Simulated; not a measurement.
Input file:

```
crystal:
  periodic: [false, false, false]
  atoms:
    - {symbol: C, position_ang: [-1.207232, 1.358071, -1.120681]}
    - {symbol: Ga, position_ang: [-0.257394, -0.321333, 1.587634]}
    - {symbol: O, position_ang: [-1.862901, -1.725377, 1.128026]}
    - {symbol: O, position_ang: [-1.358622, 0.410481, -0.376573]}
    - {symbol: H, position_ang: [-2.167050, -2.532539, 1.567549]}
    - {symbol: H, position_ang: [-2.416806, -1.571564, 0.347562]}
    - {symbol: H, position_ang: [-0.414493, 2.117241, -0.952818]}
    - {symbol: H, position_ang: [-1.867251, 1.492195, -2.001638]}
basis:
  gaussian:
    orbitals: def2-TZVPD
total_charge: 1
hamiltonian:
  xc: pbe0
output: {forces: true, orbitals: {seedname: orbitals}}
```

Launched as:

```sh
dft run input.yaml --threads 2 --pin off --max-ram 4350MiB --events-out events.jsonl --progress --plain --runs-dir runs
```

Geometry: PBE0-D3(BJ)/def2-SVP.

These are results of isolated molecule in a Gaussian basis; Kohn-Sham density functional theory, functional PBE0, not measurements.

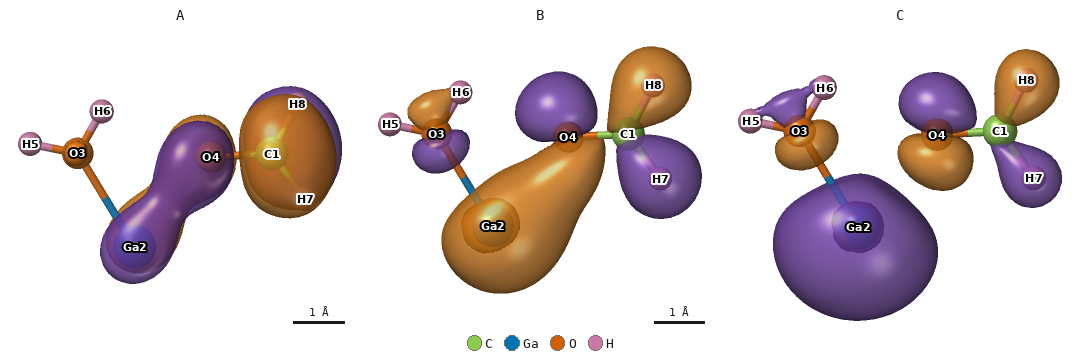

CH₄GaO₂ (charge +1). Three frontier orbitals at ±0.1 Å⁻³ᐟ² (orange and purple are the two phases), in no order.

Question: Order the three orbitals by energy and name them.

Answer: B is the HOMO−1 (−13.93 eV). It lies mainly on O4 (about 35 %), Ga2 (about 25 %), C1 (about 15 %), H7 (about 10 %) and H8 (about 5 %); it is symmetric in the molecular plane (an in-plane orbital: σ, lone-pair or in-plane π type). C is the HOMO (−12.50 eV). It lies mainly on Ga2 (about 60 %) and O4 (about 20 %); it is symmetric in the molecular plane (an in-plane orbital: σ, lone-pair or in-plane π type). A is the LUMO (−6.65 eV). It lies mainly on C1 (about 50 %), O4 (about 25 %) and Ga2 (about 15 %); it changes sign across the molecular plane (π type); π-antibonding (a node) across C1–O4.

Question: What is the HOMO–LUMO gap?

Answer: 5.85 eV between the orbital energies.

Cost: the run behind this (8 atoms in its input) needed 6 s (wall time) on 2 threads of Arm Neoverse V2. The host was shared, so the time is rough. The program was a development build.
